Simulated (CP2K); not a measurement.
# Near-edge X-ray absorption of hydroxyacetonitrile by TDDFT, part 3 of 3

Wanted: line positions and strengths at the C K and N K edges of hydroxyacetonitrile.

CP2K 2026.2; core excitations of hydroxyacetonitrile by linear-response TDDFT with core-valence separation.

So far. Step 9 (GW2X on another functional, C K edge): Against PBEh(45%) in aug-cc-pVDZ, the leading lines move by +8.51 eV (C2, to 290.71) and +7.50 eV (C3, to 292.63). The next line of C2 over the strength cut lies 0.50 eV higher, against 0.31. Step 10 (Another basis, N K edge): Against PBEh(45%) in aug-cc-pVDZ, the leading line moves by +0.08 eV, to 395.47 eV.

## 11. Another basis, C K edge

Level of this step: core excitations by linear-response TDDFT with core-valence separation, all-electron GAPW, PBEh(45%) (CP2K).

Changed: basis from aug-cc-pVDZ to aug-pc-1.

run.inp

```
&GLOBAL
  PROJECT mol
  RUN_TYPE ENERGY
  PRINT_LEVEL LOW
  PREFERRED_DIAG_LIBRARY SCALAPACK
&END GLOBAL
&FORCE_EVAL
  &DFT
    BASIS_SET_FILE_NAME EMSL_BASIS_SETS
    POTENTIAL_FILE_NAME POTENTIAL
    AUTO_BASIS RI_XAS MEDIUM
    CHARGE 0
    &MGRID
      CUTOFF 300
      REL_CUTOFF 50
      NGRIDS 5
    &END MGRID
    &QS
      METHOD GAPW
    &END QS
    &POISSON
      PERIODIC NONE
      PSOLVER WAVELET
    &END POISSON
    &SCF
      SCF_GUESS ATOMIC
      EPS_SCF 1.0E-07
      MAX_SCF 60
    &END SCF
    &XC
      &XC_FUNCTIONAL
        &HYB_GGA_XC_PBEH
          _BETA 0.45
        &END HYB_GGA_XC_PBEH
      &END XC_FUNCTIONAL
      &HF
        FRACTION 0.45
        &MEMORY
          MAX_MEMORY 4800
        &END MEMORY
      &END HF
    &END XC
    &XAS_TDP
      &DONOR_STATES
        DEFINE_EXCITED BY_INDEX
        ATOM_LIST 2 3
        STATE_TYPES 1s 1s
        N_SEARCH 4
        LOCALIZE
      &END DONOR_STATES
      TAMM_DANCOFF T
      N_EXCITED 30
      GRID C 150 200
      &KERNEL
        RI_REGION 3
        &XC_FUNCTIONAL
          &HYB_GGA_XC_PBEH
            _BETA 0.45
          &END HYB_GGA_XC_PBEH
        &END XC_FUNCTIONAL
        &EXACT_EXCHANGE
          FRACTION 0.45
        &END EXACT_EXCHANGE
      &END KERNEL
    &END XAS_TDP
    &LOCALIZE
    &END LOCALIZE
  &END DFT
  &SUBSYS
    &CELL
      ABC 12 12 12
      PERIODIC NONE
    &END CELL
    &TOPOLOGY
      &CENTER_COORDINATES
      &END CENTER_COORDINATES
    &END TOPOLOGY
    &COORD
      N     2.183340   -0.562324    0.122900
      C     1.128398   -0.075728    0.054841
      C    -0.245933    0.436054   -0.025302
      O    -1.157090   -0.569383   -0.471771
      H    -0.294905    1.247125   -0.764342
      H    -0.530890    0.856891    0.954751
      H    -1.082920   -1.332636    0.128922
    &END COORD
    &KIND N
      BASIS_SET aug-pc-1
      POTENTIAL ALL
    &END KIND
    &KIND C
      BASIS_SET aug-pc-1
      POTENTIAL ALL
    &END KIND
    &KIND O
      BASIS_SET aug-pc-1
      POTENTIAL ALL
    &END KIND
    &KIND H
      BASIS_SET aug-pc-1
      POTENTIAL ALL
    &END KIND
  &END SUBSYS
&END FORCE_EVAL
```

The run is started by

```sh
OMP_NUM_THREADS=2 cp2k.psmp -i run.inp -o run.out
```

Numbers of over 12 decimals in the logs are rounded to 6 here.

What it wrote:

```text
 [... SCF ...]
 Total energy:                                              -207.697658
 [...]
  # Start of calculations for donor state of type 1s for atom   2 of kind C
    The following localized MO(s) have been associated with the donor state(s)
    based on the overlap with the components of a minimal STO basis:
                                             Spin   MO index     overlap(sum)
                                                1          4          0.99317
[...]
Mulliken population analysis retricted to the associated MO(s) yields:
                                                  Spin  MO index     charge
                                                     1         3      0.997
    Calculations done:
    First singlet XAS excitation energy (eV):                284.884131
  !===========================================================================!
  !     End of TDDFPT driven X-rays absorption spectroscopy calculations      !
  !===========================================================================!
 ENERGY| Total FORCE_EVAL ( QS ) energy [hartree]           -207.697658
```

It took 48 s on 2 threads of Arm Neoverse V1, shared host; peak memory 1.2 GiB.

Against PBEh(45%) in aug-cc-pVDZ, the leading lines move by -0.31 eV (C2, to 281.89) and -0.25 eV (C3, to 284.88); the strength of C2's goes from 0.0491 to 0.0518.

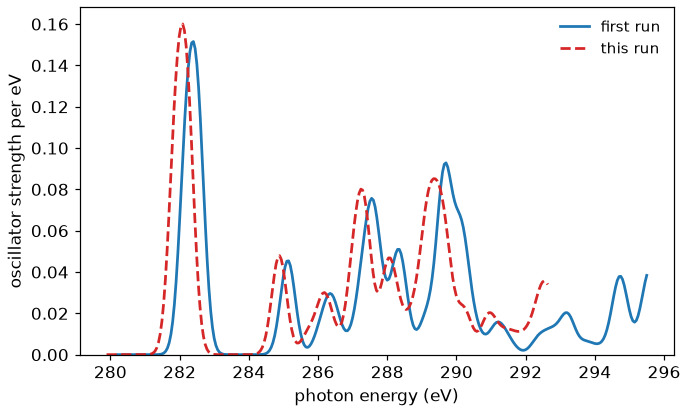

This run beside the first.

## 12. The C K edge level by level

| level | exact exchange (%) | C2 (eV) | C3 (eV) |
| --- | --- | --- | --- |
| PBE0 | 25 | 276.76 | 278.92 |
| PBEh(45%) | 45 | 282.20 | 285.13 |
| PBE0 + GW2X | 25 | 290.71 | 292.63 |
| PBEh(45%) + GW2X | 45 | 288.96 | 291.68 |

Leading lines.

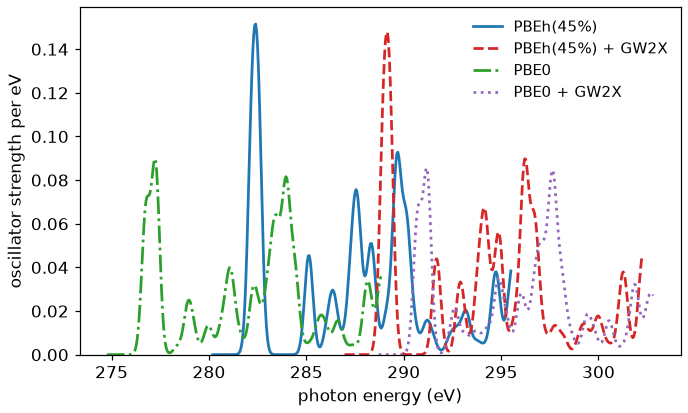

The spectrum at each level.

## 13. The N K edge level by level

| level | exact exchange (%) | N1 (eV) |
| --- | --- | --- |
| PBE | 0 | 380.05 |
| PBEh(45%) | 45 | 395.39 |
| PBEh(45%) + GW2X | 45 | 400.95 |

Leading lines.

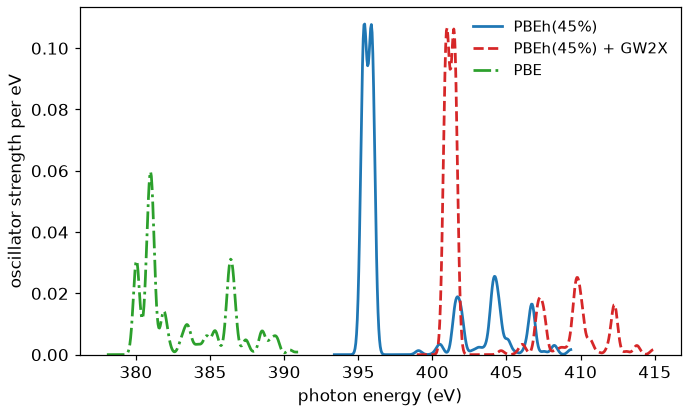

The spectrum at each level.

## 14. Outcome

```
C 1s ionisation energy, PBEh(45%) + GW2X  : C2 294.25 and C3 295.56 eV
N 1s ionisation energy, PBEh(45%) + GW2X  : N1 406.64 eV
C K edge, leading lines, PBEh(45%) + GW2X : C2 288.96 eV and C3 291.68 eV
N K edge, leading lines, PBEh(45%) + GW2X : N1 400.95 eV
```

In words: With GW2X the ionisation energy of C2 follows the functional less (294.00 and 294.25 eV) than the term value does (3.29 and 5.29 eV). At the C K edge the leading line of C2 moves from 276.8 eV (PBE0) to 282.2 eV (PBEh(45%)); with GW2X it lies at 290.7 eV (PBE0) and 289.0 eV (PBEh(45%)). At PBEh(45%) + GW2X the leading lines run from C2 (bonded to C and N) to C3 (bonded to C, O and 2 H) over 2.72 eV. At the N K edge the leading line of N1 moves from 380.1 eV (PBE) to 395.4 eV (PBEh(45%)); with GW2X it lies at 400.9 eV (PBEh(45%)). Lines are vertical, at one geometry, with no vibrational structure. GW2X ionisation energies and lines can be off by 1 to 2 eV either way, and a good line position may hide errors that cancel. These values hold no scalar relativity, about 0.1 eV for C 1s. Rydberg lines, and the discretised continuum above threshold, depend on the basis and the box.

[Banner, clock and machine lines of the logs are left out without a mark of their own.]

[Logs are printed without paths, hosts, clocks, repeated set-up lines and the standing remarks that a program may print on its own settings, such as how far it seeks lower states.]

[Hosts, paths, dates, database ids (printed as entryN), source tags and the programs' standing remarks are cut or masked in the printed files.]
